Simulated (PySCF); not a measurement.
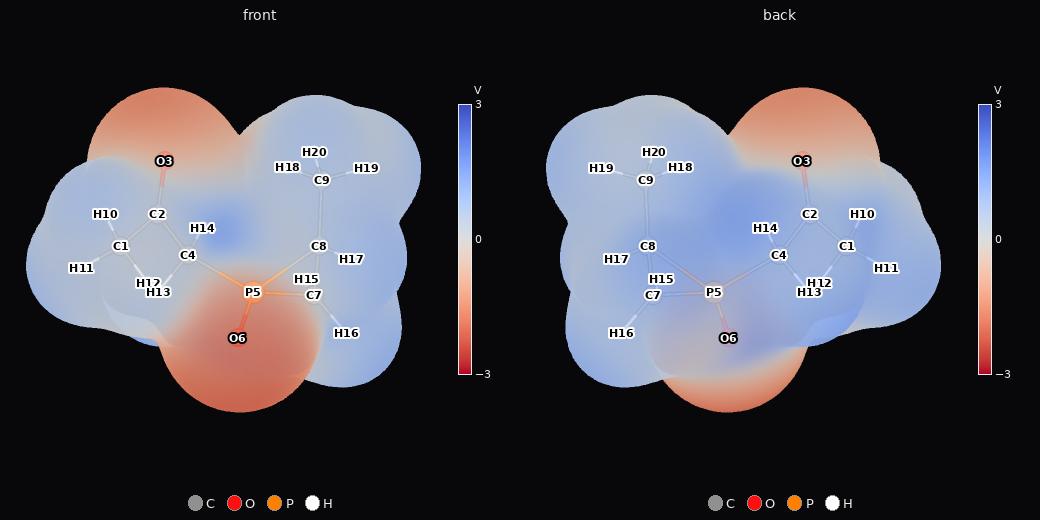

Figure. C₆H₁₁O₂P. The electrostatic potential painted on the density surface at 0.002 e/bohr³, seen from the front and from behind; the colour scale runs from red (negative) to blue (positive).

Geometry: PBE0-D3(BJ)/def2-SVP.

Method: CAM-B3LYP/def2-SVPD, SCF density, gas phase in PySCF 2.14.0.

```xyz
20

C     2.7793    0.4632   -0.9634
C     1.7100    0.8503    0.0161
O     1.3982    1.9915    0.2551
C     0.9740   -0.3026    0.6838
P    -0.2047   -1.0642   -0.4840
O     0.4331   -1.7778   -1.6349
C    -1.7228   -1.4956    0.3608
C    -1.7704   -0.1948   -0.5063
C    -2.0650    1.1447    0.1170
H     3.1592    1.3532   -1.4792
H     3.6046   -0.0404   -0.4343
H     2.3691   -0.2702   -1.6780
H     1.6635   -1.1137    0.9672
H     0.4428    0.0668    1.5706
H    -1.7766   -1.3680    1.4483
H    -2.2989   -2.3508   -0.0081
H    -2.2868   -0.3700   -1.4599
H    -1.4866    1.3102    1.0370
H    -3.1345    1.2259    0.3709
H    -1.8119    1.9623   -0.5731
```

Which sites attract a positive test charge, and which a negative one?

A positive charge is drawn to the negative regions and a negative charge to the positive ones. The most negative region (about −2.1 V) lies over O6, the most positive (about +1.4 V) over H13 and H14. O6 is a likely acceptor of a hydrogen bond.

Run time: the TDDFT CAM-B3LYP/def2-SVPD run behind this (20 atoms in its input) took 6.7 min (wall time) on one thread of Intel Xeon 6975P-C, with a peak memory of 1.3 GiB. The host was shared with other jobs.
